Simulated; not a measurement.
# AlPH6O3: geometry relaxation (part 1 of 2)

AlPH6O3, computed with RKS PBE/def2-SVP.

The input holds or restrains some coordinates. It belongs to a series of runs on one base structure; here: pulled along the bonds that form and break, towards end A.

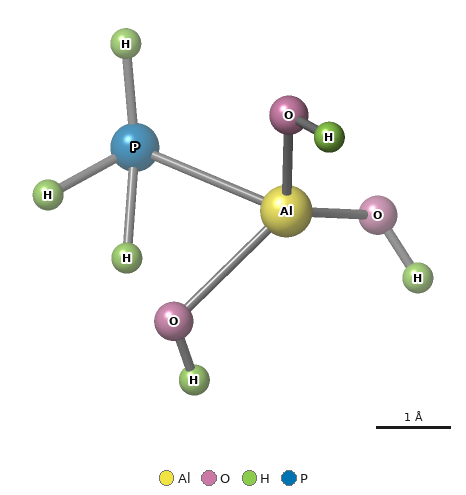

The starting structure (ball-and-stick view, seen at a tilt). Sticks mark near contacts. Bond lengths as drawn: Al–O 1.78 to 2.13 Å, Al–P 2.58 Å, H–O 1.01 Å and H–P 1.42 to 1.65 Å.

### The input
```yaml
crystal:
  periodic: [false, false, false]
  atoms:
    - { symbol: Al, position_ang: [0.0, 0.0, 0.0] }
    - { symbol: O, position_ang: [0.0, 0.0, 2.13] }
    - { symbol: H, position_ang: [-0.9095, -0.2814, 2.4671] }
    - { symbol: O, position_ang: [1.5415, 0.0, -0.89] }
    - { symbol: H, position_ang: [1.8414, -0.9519, -1.0449] }
    - { symbol: O, position_ang: [-1.5415, 0.0, -0.89] }
    - { symbol: H, position_ang: [-2.0512, -0.8467, -0.6815] }
    - { symbol: P, position_ang: [0.1156, 2.4456, 0.8135] }
    - { symbol: H, position_ang: [0.6761, 2.4854, 2.1176] }
    - { symbol: H, position_ang: [0.927, 3.2022, -0.0729] }
    - { symbol: H, position_ang: [0.0596, 1.2596, 1.9613] }
basis:
  gaussian: { orbitals: def2-SVP }
hamiltonian:
  xc: pbe
relax:
  f_tol: 0.15
  max_steps: 25
  restrain:
    - { distance: [0, 7], at: 3.48, k: 30.0 }
    - { distance: [10, 1], at: 2.21, k: 30.0 }
    - { distance: [0, 1], at: 1.78, k: 30.0 }
    - { distance: [10, 7], at: 1.42, k: 30.0 }
output:
  orbitals: {}
```

Run as:
```bash
dft run input.yaml --threads 4 --pin off --max-ram 5120MiB --backend cpu --events-out ev --progress --plain --runs-dir out
```

### The program's output
```
The last accepted step is kept in [file] (removed where the run ends without a failure and the disk answers)
Engine: dft, aarch64-unknown-linux-gnu
Functional definition: PBE
  parameter kappa = 0.804
  parameter beta = 0.06672455060314922
  exchange = pbe_x(kappa = kappa, mu = beta*pi^2/3)
  correlation = pbe_c(beta = beta)
1177 factors; their error is unknown
mean field evaluation 1: about -22085.1664 eV, gradient 9.2e1 eV
mean field evaluation 2: about -21964.1185 eV, gradient 2.3e2 eV
mean field evaluation 4: about -22099.3172 eV, gradient 3.0e1 eV
mean field evaluation 8: about -22100.9892 eV, gradient 5.8e-1 eV
mean field evaluation 16: about -22100.9513 eV, gradient 2.0e-3 eV
mean field -22100.95126302 eV, -812.1949783532 hartree, gradient 4.0e-5 eV, S^2 0.000000; 0 other end points of the search recorded, 0 dependent functions left out
the calculation of the forces begins
reference -22100.95130387 eV, -812.1949798544 hartree; 29, 29 occupied and 79, 79 virtual orbitals, 1177 factors
relax step   1: F+E_penalty+E_count = -22100.95126302 eV  Δ(F+E_penalty+E_count) = +0.000e0 eV  max|allowed force component| = 3.475e0 eV/Å  E_restraint = 27.98315200 eV  max|allowed force component, restraints' pulls added| = 2.936e1 eV/Å  Δτ_max = 0.0000 Å  (30 SCF iters, accepted)
  distance Al 0 - P 7 = 2.5799 Å
  distance H 10 - O 1 = 1.2722 Å
  distance Al 0 - O 1 = 2.1300 Å
  distance H 10 - P 7 = 1.6514 Å
these checks for a lower state are left out or cut short: starts, cluster_reference, orbital_swaps, neighbouring_geometries, increment
1177 factors; their error is unknown
mean field -22100.48724083 eV, -812.1779258520 hartree, gradient 1.5e-5 eV, S^2 0.000000; 0 other end points of the search recorded, 0 dependent functions left out
[... from here on the field's lines of each further geometry are left out, up to the last ...]
relax step   2: F+E_penalty+E_count = -22100.48724083 eV  Δ(F+E_penalty+E_count) = +4.640e-1 eV  max|allowed force component| = 3.450e0 eV/Å  E_restraint = 12.14240171 eV  max|allowed force component, restraints' pulls added| = 2.033e1 eV/Å  Δτ_max = 0.1948 Å  (35 SCF iters, accepted)
relax step   3: F+E_penalty+E_count = -22100.85834845 eV  Δ(F+E_penalty+E_count) = -3.711e-1 eV  max|allowed force component| = 2.763e0 eV/Å  E_restraint = 2.93979404 eV  max|allowed force component, restraints' pulls added| = 9.148e0 eV/Å  Δτ_max = 0.1949 Å  (35 SCF iters, accepted)
relax step   4: F+E_penalty+E_count = -22101.89017426 eV  Δ(F+E_penalty+E_count) = -1.032e0 eV  max|allowed force component| = 1.714e0 eV/Å  E_restraint = 0.14941168 eV  max|allowed force component, restraints' pulls added| = 2.468e0 eV/Å  Δτ_max = 0.1947 Å  (35 SCF iters, accepted)
relax step   5: F+E_penalty+E_count = -22102.91552691 eV  Δ(F+E_penalty+E_count) = -1.025e0 eV  max|allowed force component| = 1.271e0 eV/Å  E_restraint = 0.05418571 eV  max|allowed force component, restraints' pulls added| = 1.752e0 eV/Å  Δτ_max = 0.1968 Å  (29 SCF iters, accepted)
relax step   6: F+E_penalty+E_count = -22103.37875147 eV  Δ(F+E_penalty+E_count) = -4.632e-1 eV  max|allowed force component| = 8.021e-1 eV/Å  E_restraint = 0.02322330 eV  max|allowed force component, restraints' pulls added| = 9.898e-1 eV/Å  Δτ_max = 0.2000 Å  (32 SCF iters, accepted)
relax step   7: F+E_penalty+E_count = -22103.61495556 eV  Δ(F+E_penalty+E_count) = -2.362e-1 eV  max|allowed force component| = 5.876e-1 eV/Å  E_restraint = 0.01570476 eV  max|allowed force component, restraints' pulls added| = 2.706e-1 eV/Å  Δτ_max = 0.2000 Å  (32 SCF iters, accepted)
relax step   8: F+E_penalty+E_count = -22103.65252290 eV  Δ(F+E_penalty+E_count) = -3.757e-2 eV  max|allowed force component| = 6.532e-1 eV/Å  E_restraint = 0.01156931 eV  max|allowed force component, restraints' pulls added| = 1.693e-1 eV/Å  Δτ_max = 0.1999 Å  (28 SCF iters, accepted)
relax step   9: F+E_penalty+E_count = -22103.69595645 eV  Δ(F+E_penalty+E_count) = -4.343e-2 eV  max|allowed force component| = 6.658e-1 eV/Å  E_restraint = 0.01242095 eV  max|allowed force component, restraints' pulls added| = 2.323e-1 eV/Å  Δτ_max = 0.2000 Å  (34 SCF iters, accepted)
the calculation of the forces begins
reference -22103.72475452 eV, -812.2969022858 hartree; 29, 29 occupied and 79, 79 virtual orbitals, 1177 factors
relax step  10: F+E_penalty+E_count = -22103.72471431 eV  Δ(F+E_penalty+E_count) = -2.876e-2 eV  max|allowed force component| = 6.359e-1 eV/Å  E_restraint = 0.01155503 eV  max|allowed force component, restraints' pulls added| = 8.479e-2 eV/Å  Δτ_max = 0.2000 Å  (31 SCF iters, accepted)
  distance Al 0 - P 7 = 3.4794 Å
  distance H 10 - O 1 = 2.2162 Å
  distance Al 0 - O 1 = 1.7577 Å
  distance H 10 - P 7 = 1.4353 Å
1177 factors; their error is unknown
mean field evaluation 96: about -22103.7564 eV, gradient 1.7e0 eV
```

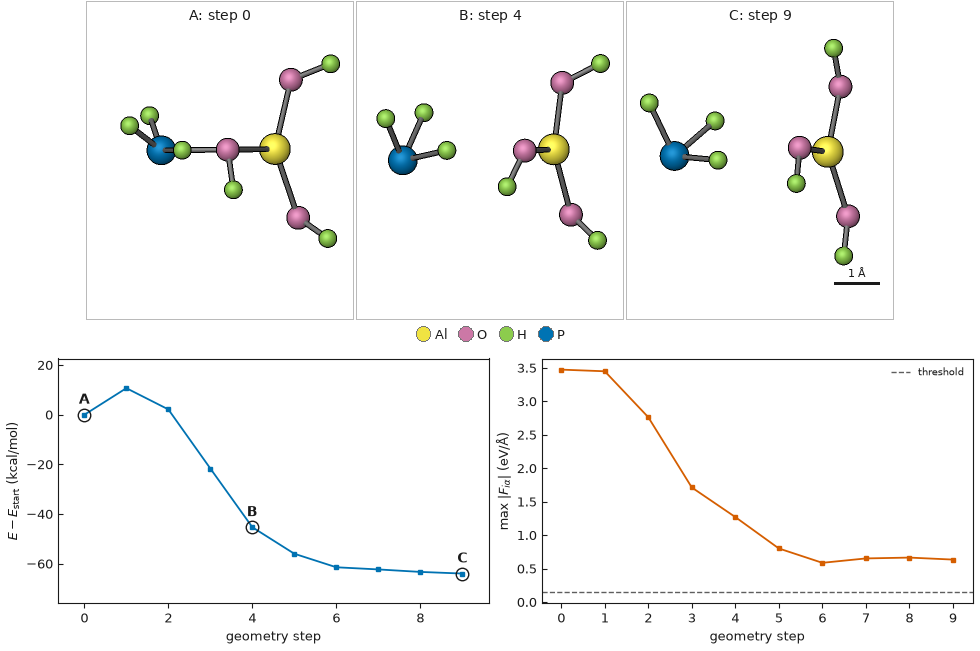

Frames of the restrained relaxation (ball-and-stick view, seen at a tilt) above the curves, on which the letters mark them (the first geometry is step 0 here and step 1 in the log).

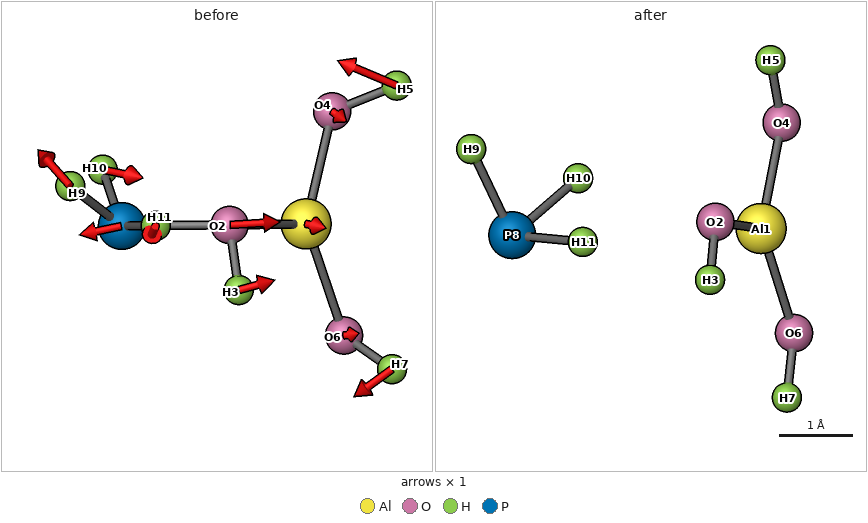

Before (left) and after (right) the restrained relaxation, at one scale (ball-and-stick view, seen at a tilt). The red arrows give the displacements, at true length. The largest move after the best rigid fit is that of H5, 0.93 Å. By element the largest moves are H 0.93 Å, O 0.71 Å, P 0.61 Å, Al 0.35 Å. Among the contacts that change: Al1–P8 2.580 → 3.479 Å, Al1–O2 2.130 → 1.758 Å, P8–H11 1.651 → 1.435 Å, Al1–O4 1.780 → 1.713 Å. Bonds break: Al1–P8 (2.58 → 3.48 Å). Among the angles that change: H10–P8–H11 146.7° → 91.4°, H9–P8–H11 52.8° → 90.8°, H9–P8–H10 109.4° → 91.8°. The energy falls by 64.0 kcal/mol in 9 geometry steps. The largest force component goes from 3.5 to 0.64 eV/Å. (Atoms are counted from 1 in the order of the input.)

```
mean field -22103.72471431 eV, -812.2969008083 hartree, gradient 8.7e-5 eV, S^2 0.000000; 1 other end points of the search recorded, 0 dependent functions left out
the calculation of the forces begins
reference -22103.72475452 eV, -812.2969022858 hartree; 29, 29 occupied and 79, 79 virtual orbitals, 1177 factors
Total energy: -22103.72475452 eV, -812.2969022858 hartree
Atom 0 at    -0.076559    -0.333675     0.009272 Å, force     0.117548    -0.105531     0.635897 eV/Å
Atom 1 at     0.008335    -0.611488     1.742775 Å, force    -0.022515    -0.096123    -0.627951 eV/Å
Atom 2 at    -0.795696    -0.780097     2.260123 Å, force    -0.004851     0.009263     0.005246 eV/Å
Atom 3 at     1.381579    -0.224797    -0.883220 Å, force    -0.034354     0.004296     0.022161 eV/Å
Atom 4 at     2.235112    -0.349209    -0.440559 Å, force    -0.004256     0.013054     0.003960 eV/Å
Atom 5 at    -1.513060    -0.244459    -0.915402 Å, force    -0.003250     0.010357    -0.008134 eV/Å
Atom 6 at    -2.401246    -0.301468    -0.535785 Å, force    -0.035038    -0.001330    -0.007928 eV/Å
Atom 7 at     0.008031     2.952022     1.150996 Å, force     0.002772     0.374574    -0.143735 eV/Å
Atom 8 at     1.202298     3.081612     1.942848 Å, force     0.050266     0.002087     0.017343 eV/Å
Atom 9 at     0.764089     2.531322    -0.004176 Å, force     0.006408     0.002030    -0.028351 eV/Å
Atom 10 at    -0.153883     1.593037     1.583328 Å, force    -0.072730    -0.212678     0.131492 eV/Å
Dipole moment:    -0.167804    -0.199778     0.468873 e Å
```

### Trajectory as extended XYZ (Å, eV, eV/Å), 10 frames, from step=1 to step=10
```
11
Properties=species:S:1:pos:R:3:forces:R:3 step=1 energy=-22100.95126
Al    0.0000    0.0000    0.0000    0.6834   3.0176   0.3659
O     0.0000    0.0000    2.1300   -1.2228   0.4813  -0.9018
H    -0.9095   -0.2814    2.4671    1.0432   0.5290  -0.1789
O     1.5415    0.0000   -0.8900   -0.4600  -2.3792   0.5804
H     1.8414   -0.9519   -1.0449   -0.1530   1.3467  -0.0638
O    -1.5415    0.0000   -0.8900    0.0555  -2.1410   1.2874
H    -2.0512   -0.8467   -0.6815    0.4311   1.2690  -0.5484
P     0.1156    2.4456    0.8135   -2.4478   1.1020  -1.7505
H     0.6761    2.4854    2.1176    0.9623   0.4319   0.4267
H     0.9270    3.2022   -0.0729    0.9180  -0.1826   0.3857
H     0.0596    1.2596    1.9613    0.1902  -3.4748   0.3972
11
Properties=species:S:1:pos:R:3:forces:R:3 step=2 energy=-22100.48724
Al   -0.0009   -0.1637    0.0237    0.0688   2.7770   1.1992
O    -0.0129   -0.1468    2.0486   -0.8776  -0.0550  -1.2199
H    -0.9105   -0.2856    2.4691    0.8065  -0.0554  -0.4941
O     1.5296   -0.0233   -0.8776   -0.8235  -1.5003   0.8023
H     1.8471   -0.9465   -1.0507    0.1277   0.6685  -0.1146
O    -1.5333   -0.0201   -0.8726    0.6094  -1.5033   0.9800
H    -2.0562   -0.8415   -0.6885   -0.0410   0.6416  -0.3297
P     0.0801    2.6226    0.8868   -3.4501   1.0625  -0.8131
H     0.6965    2.4959    2.1372    1.4121   1.0379   1.1688
H     0.9443    3.2069   -0.0703    1.4476  -0.6972   0.2213
H     0.0751    1.4151    1.9047    0.7201  -2.3763  -1.4003
```

Run time: the PBE/def2-SVP relaxation behind this (11 atoms in its input) took 15 s on 4 threads of Arm Neoverse V1, with a peak memory of 0.15 GiB. The host was shared, and the program was a development build.
